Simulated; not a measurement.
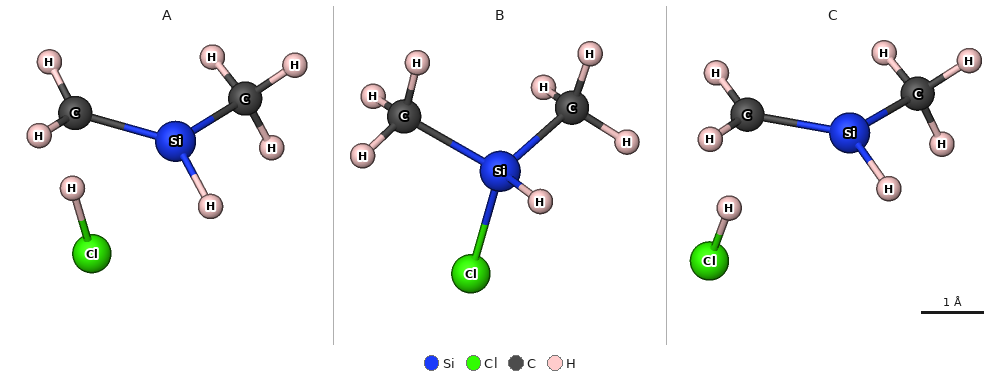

Three geometries of C2H7ClSi: a saddle point and the two minima that it joins, in shuffled order. The picture is a ball-and-stick view, seen at a tilt. Sticks join atoms that are closer than about 1.2 times the sum of their covalent radii (a little more with hydrogen).

Stationary points at PBE0-D4/def2-TZVP, single-point energies with CCSD(T)/CBS, PBE-D4, PBE-QIDH, wB97M-V, B2PLYP, RPA@PBE (def2-TZVPP where no basis is named). The energies are electronic, without zero-point or thermal terms, and both ends are the minima reached downhill from the saddle, with any fragments still in contact. CCSD(T)/CBS stands for a frozen-core estimate: MP2 correlation extrapolated from def2-TZVPP and def2-QZVPP, CCSD(T) minus MP2 from the smaller set.

### Which frame is the transition state, what reaction does it lead through, and what barrier is to be expected?

Frame A is the saddle point. Counted by bonded pieces, B holds C₂H₇ClSi and C holds C₂H₆Si + HCl. From B over the saddle to C, a bond forms: Cl–H (3.38 → 1.46 → 1.32 Å). Bonds break: Cl–Si (2.07 → 2.96 → 3.83 Å), C–H (1.09 → 1.66 → 2.08 Å). The saddle has one imaginary mode, 576i cm⁻¹. With CCSD(T)/CBS the barrier is 340.3 kJ/mol from B and 27.9 kJ/mol from C, and C lies 312.5 kJ/mol above B. By Pauling bond orders of the changing bonds the saddle lies closer to C, the higher end, as Hammond's postulate suggests.

```
      level  barrier from B (kJ/mol)  barrier from C (kJ/mol)  C less B (kJ/mol)
CCSD(T)/CBS                    340.3                     27.9              312.5
     PBE-D4                    300.1                     10.0              290.1
   PBE-QIDH                    348.0                     21.5              326.5
    wB97M-V                    339.3                     22.7              316.6
     B2PLYP                    333.3                     27.5              305.7
    RPA@PBE                    335.3                     35.0              300.3
```

Against CCSD(T)/CBS, wB97M-V comes closest on the barrier from B (−1.1 kJ/mol) and PBE-D4 misses most (−40.3 kJ/mol).

Run times: 18 of the runs behind this (inputs of 11 atoms) needed 1.9 s to 2 min of wall time each (median 4.9 s), on 4 threads (processor not recorded). For example: PBE-D4/def2-TZVPP (3 runs), 1.9 s each; wB97M-V/def2-TZVPP (3 runs), 7.5 to 8 s each; PBE0-D4/def2-TZVP vibrational analysis (3 runs), 1.9 to 2 min each. This isn't a like-for-like benchmark. The program was a development build.
